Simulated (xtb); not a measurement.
**Geometry relaxation, with input and output: C3H12Ge2 (part 5 of 5)**

C3H12Ge2; GFN2-xTB (xtb 6.7.1). 

Geometry of the input (Å):
```
C  2.5253  0.5597  -0.5903
C  1.0783  0.5941  -0.2874
C  0.3025  -0.6467  -0.9121
Ge -1.6061  -0.5757  -0.5459
Ge -2.1553  -0.1294  1.6775
H  2.9568  -0.2583  -0.1338
H  3.0737  1.4810  -0.1281
H  2.7228  0.5498  -1.5931
H  0.8655  0.6392  0.7668
H  0.6267  1.4582  -0.6591
H  0.6758  -1.5669  -0.3827
H  0.5592  -0.6604  -1.9255
H  -2.1804  0.4715  -1.3804
H  -2.2579  -1.9046  -1.0147
H  -1.9869  1.2820  2.2377
H  -3.5949  -0.4179  2.1386
H  -1.3629  -0.9801  2.7107
```

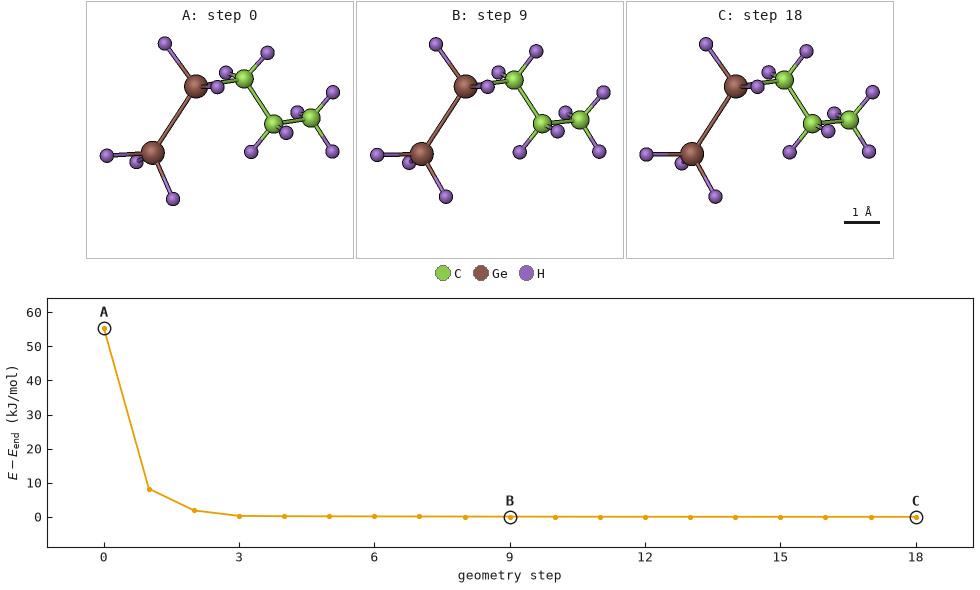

**Figure 1.** Frames of the relaxation (ball-and-stick view, seen at a tilt) above the curves, on which the letters mark them (steps are counted from 0).

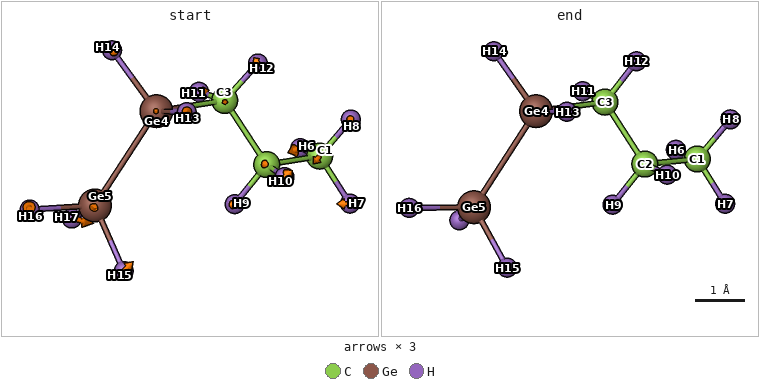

**Figure 2.** Before (left) and after (right) the relaxation, at one scale (ball-and-stick view, seen at a tilt). The orange arrows give the displacements, magnified 3 times. The atom that moves furthest after the best rigid fit is H17 (0.17 Å). By element the largest moves are H 0.17 Å, C 0.08 Å, Ge 0.07 Å. Distances before and after: C1–H7 1.168 → 1.088 Å, C2–C3 1.591 → 1.524 Å, C1–H8 1.022 → 1.088 Å, C1–H6 1.031 → 1.088 Å. Among the angles that change: Ge4–Ge5–H15 120.0° → 113.6°, H15–Ge5–H16 99.6° → 104.8°, Ge4–C3–H12 115.1° → 110.0°. After 18 geometry steps the energy has fallen by 55.4 kJ/mol. (Atoms are counted from 1 in the order of the input.)

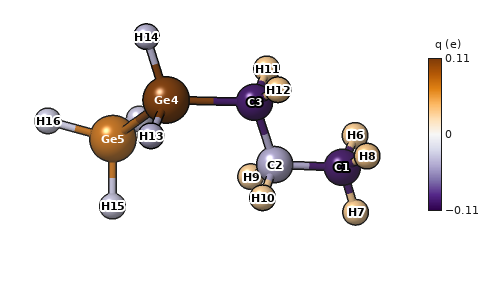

**Figure 3.** Mulliken charges, as the colour of each atom (ball-and-stick view, seen at a tilt; atoms are numbered from 1 in the order of the input). By element: C −0.10 to −0.05, Ge +0.08 to +0.11 and H −0.04 to +0.03 e.

Key numbers:

| quantity | value |
| --- | --- |
| outcome | converged |
| electrons treated | 32 |
| total energy | −16.386775 hartree |
| dispersion energy | −0.010734 hartree |
| basis functions | 44 |
| HOMO | −10.80 eV |
| LUMO | −4.56 eV |
| dipole moment | 1.29 D |
| hardware | 1 thread of Intel Xeon @ 2.50GHz (Skylake/Cascade Lake), 189 GiB of memory available, shared host |
| wall time | 0.77 s |
| peak memory | 0.072 GiB |

Remarks:

Settings noted for this run: method = gfn2-xtb; task = optimise; opt_level = tight; x = {}; partner = base.
